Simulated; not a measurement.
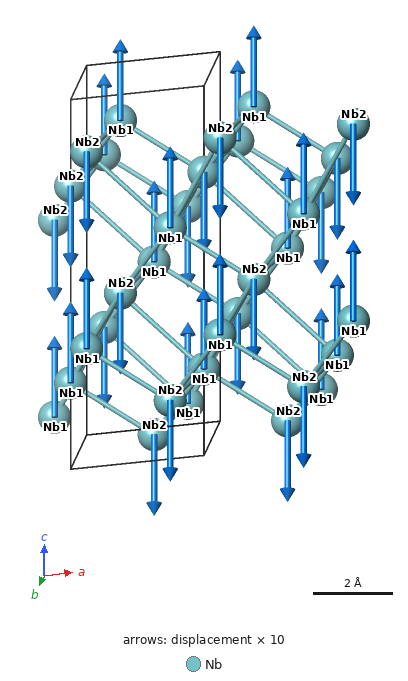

A relaxation of solid Nb (built on the Sb_166 type) (coarse preliminary run). The starting structure is drawn; blue arrows show the displacements (the part carried along by the change of the cell is left out), magnified 10 times.

Style: ball-and-stick. Shown: the conventional cell (3 times the calculation's cell), repeated 2 × 2 × 1 with one cell outlined, from a free direction. Lengths and directions refer to the drawn axes.

Case: Sb type (R-3m, No. 166).

Level of theory: DFT PBE, scalar-relativistic, plane waves, PAW.

Input file:
```yaml
crystal:
  lattice:
    - [1.8561723858, 1.0716616266, 3.2314276665]
    - [-1.8561723858, 1.0716616266, 3.2314276665]
    - [0.0, -2.1433232531, 3.2314276665]
  atoms:
    - { symbol: Nb, position: [0.23364, 0.23364, 0.23364] }
    - { symbol: Nb, position: [0.76636, 0.76636, 0.76636] }
basis:
  ecutwfc: 420
kpoints:
  mp_grid: { grid: [6, 6, 6] }
hamiltonian:
  xc: pbe
scf:
  occupations: { method: gaussian, width: 0.1 }
  lower_state_search: "off"
output:
  forces: true
  stress: true
  eigenvalues: true
relax:
  adjacent_minimum: "off"
  f_tol: 0.04
  max_steps: 70
  cell: { stress_tol: 0.4 }
```

### What happened in the run?

The largest moves relative to the cell, 0.21 Å, are those of Nb1 and Nb2. Nb2 goes along −c. The drawn cell changes as follows: a = b 3.712 → 3.155 Å (−15.0 %), c 9.694 → 13.048 Å (+34.6 %); the volume changes by −2.8 %. Some distances before and after: Nb1–Nb1 3.712 → 3.155 Å, Nb1–Nb2 2.506 → 2.837 Å, Nb1–Nb2 (another image) 2.886 → 2.836 Å. Among the angles between lasting bonds that change: Nb2–Nb1–Nb2 95.6° → 67.6°, Nb2–Nb1–Nb2 91.7° → 112.4°, Nb2–Nb1–Nb2 80.1° → 67.6°. The space group stays R-3m (No. 166). After 11 accepted moves (13 points after the start) the energy has fallen by 1.972 eV per cell of the calculation. Largest force component: 3.6 eV/Å at the start, 0.0037 eV/Å at the end. The pressure goes from 8.49 to −0.10 GPa. The SCF was repeated twice at an unchanged geometry on a basis and grid sized afresh for the cell, which shifted the energy by 30.3 meV per cell of the calculation at most.

Run time: the PBE cell relaxation behind this (2 atoms in its input) took 21 s (wall time) on one thread (processor not recorded). The program was a development build.
